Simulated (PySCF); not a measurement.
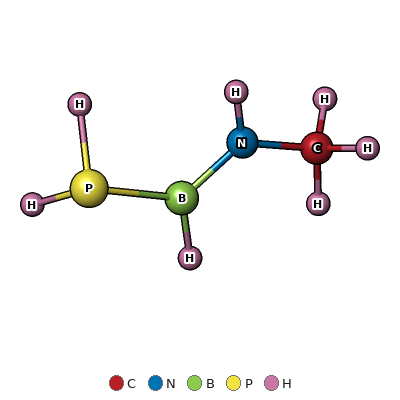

Structure of CH₇BNP, SMILES CNBP.

Simulated rotational absorption lines between 26 and 40 GHz at 3 K: rigid rotor with the equilibrium constants and dipole of one optimised conformer (PBE0-D3(BJ)/def2-SVP, PySCF), commonest isotopes; no centrifugal distortion, hyperfine structure, internal rotation or nuclear-spin weights; lines within 1 MHz of each other are summed. Lines of different type are drawn apart.

> What are the rotational constants, and what kind of rotor is it?

Rotational constants A, B, C = 30.38, 2.191, 2.099 GHz; Ray's κ = −0.99, a near-prolate asymmetric top.

> Which dipole components drive the lines?

|μa|, |μb|, |μc| = 2.43, 1.14, 0.71 D; a-type lines carry 71 % of the intensity in this range.

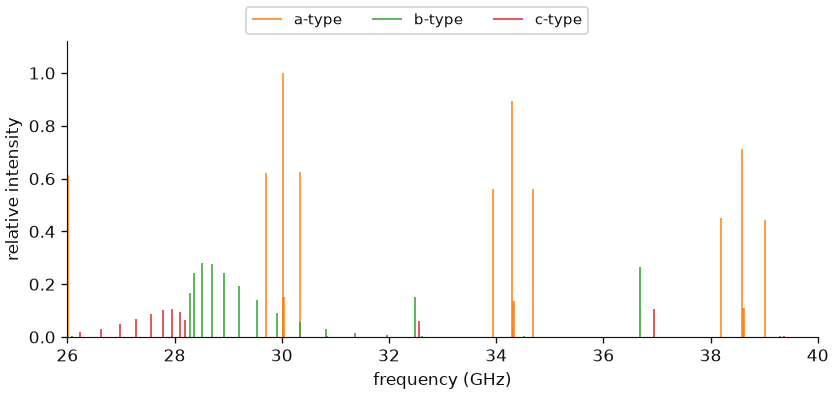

Known limits of this run: coarse grid, loose stop and no frequency check, small forces are noise and the end may be a saddle.

Run time: the PBE0-D3(BJ)/def2-SVP geometry optimisation behind this (11 atoms in its input) needed 15 s of wall time on one thread of Arm Neoverse V2, with a peak memory of 0.39 GiB. The host was shared, so the time is rough.
